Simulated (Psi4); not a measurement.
# C2H5FNSi (SMILES C=C[Si](N)F), step by step

Wanted: a series of 8 runs (UPBE0-D4/def2-TZVP) of C2H5FNSi. 

The results are computed with Psi4 1.11.

## 1. Starting point

C2H5FNSi: 10 atoms, total charge 0, spin state doublet. As SMILES, `C=C[Si](N)F`. Geometry: relaxed at PBE0-D4/def2-TZVP. This is one conformer, not always the lowest.

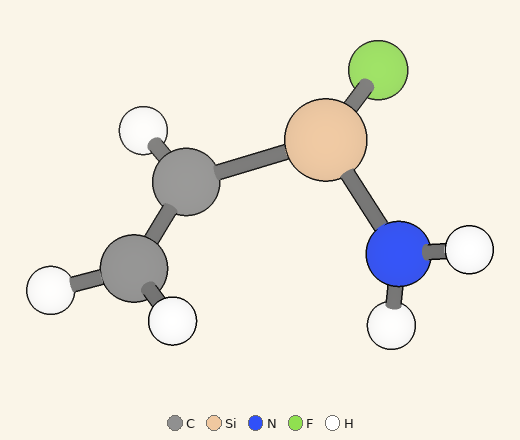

Viewed from a chosen angle; carbon grey, silicon light orange, nitrogen blue, fluorine green, hydrogen white.

## 2. A single-point energy at UPBE0-D4/def2-TZVP (density fitting) (run 1)

File c2h5fnsi.dat:

```
memory 1600 mb

molecule mol {
  0 2
  C     -0.738300     1.181200    -0.941900
  C     -0.674200    -0.150400    -0.917000
  Si     0.666000    -1.076600    -0.046200
  N      1.160300    -0.187000     1.316700
  F      0.086700    -2.544300     0.286300
  H     -1.512500     1.711600    -1.489100
  H     -0.013900     1.795400    -0.414600
  H     -1.408300    -0.721500    -1.482200
  H      2.016600    -0.382500     1.806100
  H      0.500900     0.322900     1.884900
  units angstrom
  symmetry c1
}

set basis def2-TZVP
set reference uks

e_tot, wfn = energy("pbe0-d4", return_wfn=True)
```

On the command line:

```bash
$ psi4 -n 1 c2h5fnsi.dat c2h5fnsi.out
```

c2h5fnsi.out:

```text
[...]
  Running in c1 symmetry.
[...]
  Nuclear repulsion =  219.151421521560508
[...]
  Multiplicity = 2
[...]
  Nalpha       = 24
  Nbeta        = 23
[...]
    Number of basis functions: 191
[...]
   @DF-UKS iter   1:  -522.37106232258100   -9.12167e-02   6.19573e-03 ADIIS/DIIS
[...]
   @DF-UKS iter  13:  -523.07401365392582   -1.52457e-07   5.78372e-07 DIIS
[...]
   @S^2 Observed:                7.543292222E-01
[...]
  @DF-UKS Final Energy:  -523.07401365392582
   => Energetics <=
    Nuclear Repulsion Energy =            219.1514215215605077
    One-Electron Energy =               -1156.8849859284227932
    Two-Electron Energy =                 453.0857658536093027
    DFT Exchange-Correlation Energy =     -38.4195774252444906
    Empirical Dispersion Energy =          -0.0066376754281980
    VV10 Nonlocal Energy =                  0.0000000000000000
    Total Energy =                       -523.0740136539258174
[...]
 Multipole Moments:
 ------------------------------------------------------------------------------------
     Multipole            Electronic (a.u.)      Nuclear  (a.u.)        Total (a.u.)
 ------------------------------------------------------------------------------------
 L = 1.  Multiply by 2.5417464519 to convert [e a0] to [Debye]
 Dipole X            :          1.3078617           -1.2625516            0.0453100
 Dipole Y            :         -6.9203681            7.6899118            0.7695437
 Dipole Z            :          0.3335694           -0.0133562            0.3202132
 Magnitude           :                                                    0.8347377
[...]
```

Run time: 70 s. Hardware: 1 thread of AMD EPYC 7R43 (Zen 3), shared host; peak memory 1.2 GiB.

## 3. The distorted shape: a single-point energy at UPBE0-D4/def2-TZVP (density fitting) (run 2)

File input.inp:

```
memory 1600 MB

molecule mol {
  0 2
  C     -0.629671     1.273303    -0.862828
  C     -0.565571    -0.058297    -0.837928
  Si     0.774629    -0.984497     0.032872
  N      1.268929    -0.094897     1.395772
  F      0.195329    -2.452197     0.365372
  H     -1.403871     1.803703    -1.410028
  H     -0.013900     1.795400    -0.414600
  H     -1.299671    -0.629397    -1.403128
  H      2.125229    -0.290397     1.885172
  H      0.609529     0.415003     1.963972
  symmetry c1
}

set {
  reference uks
}

set reference uhf
set stability_analysis follow
set max_attempts 5
energy("scf/def2-TZVP")
set reference uks
set stability_analysis none
set guess read
set guess_mix false

result, w = energy("pbe0-d4/def2-TZVP", return_wfn=True)
```

On the command line:

```bash
$ psi4 -n 1 input.inp input.out
```

input.out:

```text
[...]
  Running in c1 symmetry.
[...]
  Nuclear repulsion =  219.843419120889820
[...]
  Multiplicity = 2
[...]
  Nalpha       = 24
  Nbeta        = 23
[...]
    Number of basis functions: 191
[...]
   @DF-UHF iter   1:  -521.29423977053943   -7.72335e-01   3.65945e-03 ADIIS/DIIS
[...]
   @DF-UKS iter  10:  -523.05055636079248   -2.77373e-08   4.91090e-07 DIIS
[...]
   @S^2 Observed:                7.543645551E-01
[...]
  @DF-UKS Final Energy:  -523.05055636079248
   => Energetics <=
    Nuclear Repulsion Energy =            219.8434191208898199
    One-Electron Energy =               -1158.1400201213473338
    Two-Electron Energy =                 453.7229593029235843
    DFT Exchange-Correlation Energy =     -38.4702775846285547
    Empirical Dispersion Energy =          -0.0066370786299801
    VV10 Nonlocal Energy =                  0.0000000000000000
    Total Energy =                       -523.0505563607924842
[...]
 Multipole Moments:
 ------------------------------------------------------------------------------------
     Multipole            Electronic (a.u.)      Nuclear  (a.u.)        Total (a.u.)
 ------------------------------------------------------------------------------------
 L = 1.  Multiply by 2.5417464519 to convert [e a0] to [Debye]
 Dipole X            :          1.4116453           -1.3598116            0.0518337
 Dipole Y            :         -6.8277113            7.6074483            0.7797370
 Dipole Z            :          0.4093214           -0.0841526            0.3251688
 Magnitude           :                                                    0.8464108
[...]
```

Run time: 84 s. Hardware: 1 thread of AMD EPYC 7R43 (Zen 3), shared host; peak memory 1.2 GiB.

Runs 3 to 5 aren't shown in full; the table further down has their settings and results.

## 4. The distorted shape: a single-point energy at UPBE0-D4/def2-TZVP (density fitting) (run 6)

File c2h5fnsi.in:

```
memory 1.6 GB

molecule mol {
  0 2
  C     -1.317796     0.689860    -1.363723
  C     -1.253696    -0.641740    -1.338823
  Si     0.086504    -1.567940    -0.468023
  N      0.580804    -0.678340     0.894877
  F     -0.492796    -3.035640    -0.135523
  H     -2.091996     1.220260    -1.910923
  H     -0.013900     1.795400    -0.414600
  H     -1.987796    -1.212840    -1.904023
  H      1.437104    -0.873840     1.384277
  H     -0.078596    -0.168440     1.463077
  units angstrom
  symmetry c1
}

set {
  basis def2-TZVP
  reference uks
}

set reference uhf
set stability_analysis follow
set max_attempts 5
energy('scf')
set reference uks
set stability_analysis none
set guess read
set guess_mix false

energy('pbe0-d4')
print_variables()
```

On the command line:

```bash
$ psi4 -n 1 c2h5fnsi.in c2h5fnsi.out
```

c2h5fnsi.out:

```text
[...]
  Running in c1 symmetry.
[...]
  Nuclear repulsion =  216.957694764494704
[...]
  Multiplicity = 2
[...]
  Nalpha       = 24
  Nbeta        = 23
[...]
    Number of basis functions: 191
[...]
   @DF-UHF iter   1:  -521.19695859571652   -1.02875e+00   3.52515e-03 DIIS/ADIIS
[...]
   @DF-UKS iter  15:  -522.94210319078161   -6.82992e-07   5.28003e-07 DIIS
[...]
   @S^2 Observed:                7.546098013E-01
[...]
  @DF-UKS Final Energy:  -522.94210319078161
   => Energetics <=
    Nuclear Repulsion Energy =            216.9576947644947040
    One-Electron Energy =               -1152.2611097766616695
    Two-Electron Energy =                 450.6494427627907271
    DFT Exchange-Correlation Energy =     -38.2811006152143989
    Empirical Dispersion Energy =          -0.0070303261909908
    VV10 Nonlocal Energy =                  0.0000000000000000
    Total Energy =                       -522.9421031907816086
[...]
 Multipole Moments:
 ------------------------------------------------------------------------------------
     Multipole            Electronic (a.u.)      Nuclear  (a.u.)        Total (a.u.)
 ------------------------------------------------------------------------------------
 L = 1.  Multiply by 2.5417464519 to convert [e a0] to [Debye]
 Dipole X            :          0.6619779           -0.7437053           -0.0817274
 Dipole Y            :         -7.6674311            8.1298285            0.4623974
 Dipole Z            :         -0.1398166            0.3643191            0.2245025
 Magnitude           :                                                    0.5204729
[...]
```

Run time: 2.1 min. Hardware: 1 thread of AMD EPYC 7R43 (Zen 3), shared host; peak memory 1.2 GiB.

Run 7 isn't shown in full; the table further down has it.

## 5. The distorted shape: the energy at UPBE0-D4/def2-TZVP (density fitting) (run 8)

File c2h5fnsi.xyz:

```xyz
10
C2H5FNSi
C     -2.187105    -0.047204    -1.996504
C     -2.123005    -1.378804    -1.971604
Si    -0.782805    -2.305004    -1.100804
N     -0.288505    -1.415404     0.262096
F     -1.362105    -3.772704    -0.768304
H     -2.961305     0.483196    -2.543704
H     -0.013900     1.795400    -0.414600
H     -2.857105    -1.949904    -2.536804
H      0.567795    -1.610904     0.751496
H     -0.947905    -0.905504     0.830296
```

File calc.py:

```python
import psi4

psi4.set_memory(1600000000)
psi4.set_num_threads(1)
psi4.core.set_output_file('c2h5fnsi.out', False)

with open('c2h5fnsi.xyz') as f:
    atoms = ''.join(f.readlines()[2:])
molecule = psi4.geometry('0 2\n' + atoms + 'symmetry c1')

psi4.set_options(dict(basis='def2-TZVP', reference='uks'))

psi4.set_options({'reference': 'uhf', 'stability_analysis': 'follow', 'max_attempts': 5})
psi4.energy('scf')
psi4.set_options({'reference': 'uks', 'stability_analysis': 'none', 'guess': 'read', 'guess_mix': False})

result, w = psi4.energy('pbe0-d4', molecule=molecule, return_wfn=True)
print('E =', round(result, 9))
```

On the command line:

```bash
$ python calc.py
```

c2h5fnsi.out:

```text
[...]
  Running in c1 symmetry.
[...]
  Nuclear repulsion =  215.083130885569403
[...]
  Multiplicity = 2
[...]
  Nalpha       = 24
  Nbeta        = 23
[...]
    Number of basis functions: 191
[...]
   @DF-UHF iter   1:  -520.92855467202560   -8.63713e-01   3.89985e-03 ADIIS/DIIS
[...]
   @DF-UKS iter  10:  -522.89155665969031   -4.80816e-08   8.53082e-07 DIIS
[...]
   @S^2 Observed:                1.688694063E+00
[...]
  @DF-UKS Final Energy:  -522.89155665969031
   => Energetics <=
    Nuclear Repulsion Energy =            215.0831308855694033
    One-Electron Energy =               -1148.4821373281984052
    Two-Electron Energy =                 448.8375841535761310
    DFT Exchange-Correlation Energy =     -38.3235258077856500
    Empirical Dispersion Energy =          -0.0066085628516986
    VV10 Nonlocal Energy =                  0.0000000000000000
    Total Energy =                       -522.8915566596903091
[...]
 Multipole Moments:
 ------------------------------------------------------------------------------------
     Multipole            Electronic (a.u.)      Nuclear  (a.u.)        Total (a.u.)
 ------------------------------------------------------------------------------------
 L = 1.  Multiply by 2.5417464519 to convert [e a0] to [Debye]
 Dipole X            :         -0.1467481            0.0346223           -0.1121258
 Dipole Y            :         -8.3111388            8.7897519            0.4786130
 Dipole Z            :         -0.7073744            0.9308736            0.2234992
 Magnitude           :                                                    0.5399949
[...]
```

Standard output:

```text
E = -522.89155666
```

It took 78 s on 1 thread of AMD EPYC 7R43 (Zen 3), shared host; peak memory 1.2 GiB.

## 6. All runs side by side

```
run                start       partner  energy (Eh)  dipole moment (D)  HOMO energy (eV)  LUMO energy (eV)  wall time
  1                    –          base  -523.074014               2.12             -5.77             -1.99       70 s
  2  stable UHF solution  C1–H7 0.92 Å  -523.050556               2.15             -5.77             -1.99       84 s
  3  stable UHF solution  C1–H7 1.25 Å  -523.061414               2.05             -5.78             -2.00       81 s
  4  stable UHF solution  C1–H7 1.41 Å  -523.035473               1.93             -5.80             -2.01       79 s
  5  stable UHF solution  C1–H7 1.63 Å  -522.996168               1.72             -5.83             -2.05       86 s
  6  stable UHF solution  C1–H7 1.96 Å  -522.942103               1.32             -5.89             -2.24    2.1 min
  7  stable UHF solution  C1–H7 2.39 Å  -522.904093               1.32             -5.88             -2.44    1.7 min
  8  stable UHF solution  C1–H7 3.26 Å  -522.891557               1.37             -5.89             -2.46       78 s
```

## 7. Summary of results

```
                                                         quantity          value
                             distorted shape, run 8: total energy  -522.89156 Eh
                            distorted shape, run 8: dipole moment         1.37 D
       distorted shape, run 8: HOMO energy (highest over α and β)       -5.89 eV
        distorted shape, run 8: LUMO energy (lowest over α and β)       -2.46 eV
                        distorted shape, run 8: dispersion energy  -17.35 kJ/mol
                                     distorted shape, run 8: ⟨S²⟩          1.689
energy change with the C1–H7 bond stretched from 1.086 to 1.629 Å       2.118 eV
energy change with the C1–H7 bond shortened from 1.086 to 0.923 Å       0.638 eV
energy change with the C1–H7 bond stretched from 1.086 to 1.955 Å       3.589 eV
energy change with the C1–H7 bond stretched from 1.086 to 3.259 Å       4.965 eV
energy change with the C1–H7 bond stretched from 1.086 to 2.390 Å       4.624 eV
energy change with the C1–H7 bond stretched from 1.086 to 1.412 Å       1.049 eV
energy change with the C1–H7 bond stretched from 1.086 to 1.249 Å       0.343 eV
```

What this shows: With the C1–H7 bond stretched from 1.086 to 1.629 Å the energy rises by 2.12 eV (49 kcal/mol). With the C1–H7 bond shortened from 1.086 to 0.923 Å the energy rises by 0.64 eV (14.7 kcal/mol). With the C1–H7 bond stretched from 1.086 to 1.955 Å the energy rises by 3.59 eV (346 kJ/mol). With the C1–H7 bond stretched from 1.086 to 3.259 Å the energy rises by 4.96 eV (114 kcal/mol). With the C1–H7 bond stretched from 1.086 to 2.390 Å the energy rises by 4.62 eV (446 kJ/mol). With the C1–H7 bond stretched from 1.086 to 1.412 Å the energy rises by 1.05 eV (24 kcal/mol). The lowest energy is that of run 1; the highest lies 4.965 eV above it. Spin contamination of the reference: run 8 ⟨S²⟩ = 1.69, run 7 ⟨S²⟩ = 1.48. Where it is this large, the reference is a mixture of spin states, and values that rest on it are in doubt. All runs together took 12 min, the longest 2.1 min.
